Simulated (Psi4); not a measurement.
**CsNa (NaCs) at MP2.5/def2-TZVP (density fitting, core potential, density fitting for correlation)**

What is the vertical ionisation energy of CsNa (NaCs) at MP2.5/def2-TZVP (density fitting, core potential, density fitting for correlation)? 

The calculation is run with Psi4 1.11.

4 further runs of the same task are left out: 1 that didn't finish, 3 set aside as unsound or not needed.

### Step 1. The molecule

CsNa has 2 atoms, charge 0, and is taken as a singlet. SMILES: `[Na][Cs]`. Geometry: a GFN2-xTB relaxation, a rough one for these elements and not checked as a minimum.

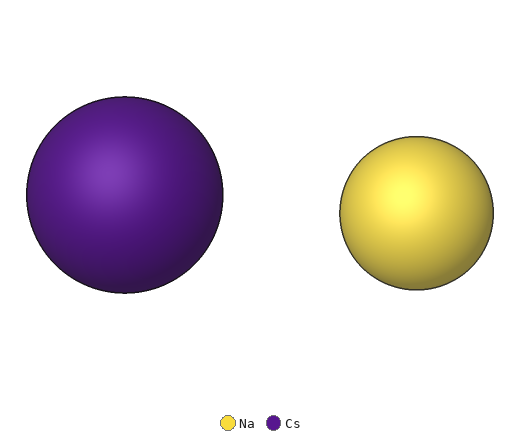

Viewed from a chosen angle; sodium yellow, caesium purple.

### Step 2. A single-point energy at MP2.5/def2-TZVP (density fitting, core potential, density fitting for correlation)

input.dat

```
memory 1600 mb

molecule m {
  0 1
  Na
  Cs 1 r2

  r2 = 3.38632
}

set basis def2-TZVP
set reference rhf
set num_frozen_docc 1
set mp_type df

e_tot = energy('mp2.5')
print_variables()
```

The run is started by

```sh
$ psi4 input.dat output.dat -n 1
```

output.dat:

```text
[...]
    !!!  WARNING: ECP capability is in beta. Please check occupations closely.  !!!
[...]
  Running in c2v symmetry.
[...]
  Nuclear repulsion =   15.470641834300951
[...]
  Multiplicity = 1
[...]
  Nalpha       = 10
  Nbeta        = 10
[...]
    Number of basis functions: 61
[...]
   @DF-RHF iter   1:  -181.64832299181228   -4.74787e-01   3.96366e-03 ADIIS/DIIS
[...]
   @DF-RHF iter  12:  -181.69609581390534   -3.69482e-13   1.78082e-09 DIIS
[...]
    Orbital Energies [Eh]
    ---------------------
    Doubly Occupied:
       1A1   -40.444619     2A1    -2.766495     3A1    -1.487498
       1B1    -1.486079     1B2    -1.486079     4A1    -1.320274
       5A1    -0.684441     2B1    -0.682808     2B2    -0.682808
       6A1    -0.140377
[...]
  @DF-RHF Final Energy:  -181.69609581390534
   => Energetics <=
    Nuclear Repulsion Energy =             15.4706418343009506
    One-Electron Energy =                -291.9705209839515305
    Two-Electron Energy =                  94.8037833357452087
    Total Energy =                       -181.6960958139053446
[...]
 Multipole Moments:
 ------------------------------------------------------------------------------------
     Multipole            Electronic (a.u.)      Nuclear  (a.u.)        Total (a.u.)
 ------------------------------------------------------------------------------------
 L = 1.  Multiply by 2.5417464519 to convert [e a0] to [Debye]
 Dipole X            :          0.0000000            0.0000000            0.0000000
 Dipole Y            :          0.0000000            0.0000000            0.0000000
 Dipole Z            :         53.6428148          -51.5176207            2.1251941
 Magnitude           :                                                    2.1251941
[...]
	DF-MP2 Total Energy (a.u.)         :  -181.98531873291145
[...]
	DF-MP3 Total Energy (a.u.)         :  -181.99856137303576
[...]
```

Run time: 1.4 s. Hardware: 1 thread of INTEL XEON PLATINUM 8581C at 2.30GHz (Emerald Rapids), shared host; peak memory 0.21 GiB.

### Step 3. The doublet cation, same level

csna.xyz

```xyz
2
CsNa
Na     0.000000     0.000000     0.000000
Cs     0.000000     0.000000     3.386320
```

job.py

```python
import psi4

psi4.set_memory('1600 MB')
psi4.set_num_threads(1)
psi4.core.set_output_file('csna.out', False)

with open('csna.xyz') as f:
    atoms = ''.join(f.readlines()[2:])
m = psi4.geometry('1 2\n' + atoms + '')

options = {'reference': 'uhf', 'num_frozen_docc': 1, 'mp_type': 'df'}
psi4.set_options(options)

result = psi4.energy('mp2.5/def2-TZVP')
print(f'total energy {result:.8f} hartree = {result * 27.211386:.5f} eV')
```

The run is started by

```sh
$ python job.py
```

csna.out:

```text
[...]
    !!!  WARNING: ECP capability is in beta. Please check occupations closely.  !!!
[...]
  Running in c2v symmetry.
[...]
  Nuclear repulsion =   15.470641834300952
[...]
  Multiplicity = 2
[...]
  Nalpha       = 10
  Nbeta        = 9
[...]
    Number of basis functions: 61
[...]
   @DF-UHF iter   1:  -181.53024777355614   -3.56711e-01   2.99271e-03 ADIIS/DIIS
[...]
   @DF-UHF iter  13:  -181.57074110393077   -1.98952e-13   2.36225e-09 DIIS
[...]
   @S^2 Observed:                7.503024731E-01
[...]
    Orbital Energies [Eh]
    ---------------------
    Alpha Occupied:
       1A1   -40.622914     2A1    -2.946799     3A1    -1.666007
       1B2    -1.664093     1B1    -1.664093     4A1    -1.477014
       5A1    -0.843835     2B1    -0.838541     2B2    -0.838541
       6A1    -0.329874
    Alpha Virtual:
       7A1    -0.106906     3B2    -0.098591     3B1    -0.098591
       4B1    -0.066330     4B2    -0.066330     8A1    -0.065889
       9A1    -0.064411     1A2    -0.056912    10A1    -0.056912
      11A1    -0.035276     5B1    -0.018559     5B2    -0.018559
      12A1    -0.011280     6B2    -0.003814     6B1    -0.003814
[...]
  @DF-UHF Final Energy:  -181.57074110393077
   => Energetics <=
    Nuclear Repulsion Energy =             15.4706418343009524
    One-Electron Energy =                -288.6618048943824988
    Two-Electron Energy =                  91.6204219561507500
    Total Energy =                       -181.5707411039307715
  UHF NO Occupations:
  HONO-2 :    2 B1 1.9999804
  HONO-1 :    5 A1 1.9999033
[...]
 Multipole Moments:
 ------------------------------------------------------------------------------------
     Multipole            Electronic (a.u.)      Nuclear  (a.u.)        Total (a.u.)
 ------------------------------------------------------------------------------------
 L = 1.  Multiply by 2.5417464519 to convert [e a0] to [Debye]
 Dipole X            :          0.0000000            0.0000000            0.0000000
 Dipole Y            :          0.0000000            0.0000000            0.0000000
 Dipole Z            :         50.9797884          -51.5176207           -0.5378323
 Magnitude           :                                                    0.5378323
[...]
	DF-SCS-MP2 Total Energy (a.u.)     :  -181.82135134819342
	DF-SOS-MP2 Total Energy (a.u.)     :  -181.81498477623936
	DF-SCS(N)-MP2 Total Energy (a.u.)  :  -181.70355711075501
[...]
	DF-MP2 Total Energy (a.u.)         :  -181.83408449210151
[...]
	DF-MP3 Total Energy (a.u.)         :  -181.84506134663161
[...]
```

Standard output:

```text
total energy -181.83957292 hartree = -4948.10681 eV
```

Run time: 1.6 s. Hardware: 1 thread of INTEL XEON PLATINUM 8581C at 2.30GHz (Emerald Rapids), shared host; peak memory 0.21 GiB.

### Step 4. What came out

At MP2.5/def2-TZVP (density fitting, core potential, density fitting for correlation), 1 core orbital frozen:

```
                                                                  quantity          value
                                                singlet CsNa: total energy  -181.99194 Eh
                         singlet CsNa: HOMO energy (Hartree–Fock orbitals)       -3.82 eV
                         singlet CsNa: LUMO energy (Hartree–Fock orbitals)        0.02 eV
                       singlet CsNa: HOMO–LUMO gap (Hartree–Fock orbitals)        3.84 eV
                  singlet CsNa: correlation energy (1 core orbital frozen)     -295.8 mEh
                                              doublet cation: total energy  -181.83957 Eh
doublet cation: HOMO energy (Hartree–Fock orbitals) (highest over α and β)       -8.98 eV
 doublet cation: LUMO energy (Hartree–Fock orbitals) (lowest over α and β)       -3.29 eV
                doublet cation: correlation energy (1 core orbital frozen)     -268.8 mEh
                         doublet cation: ⟨S²⟩ of the reference determinant          0.750
                        vertical ionisation energy (to the doublet cation)       4.146 eV
```

What this shows: Removing an electron at fixed nuclei costs 4.15 eV (400 kJ/mol).
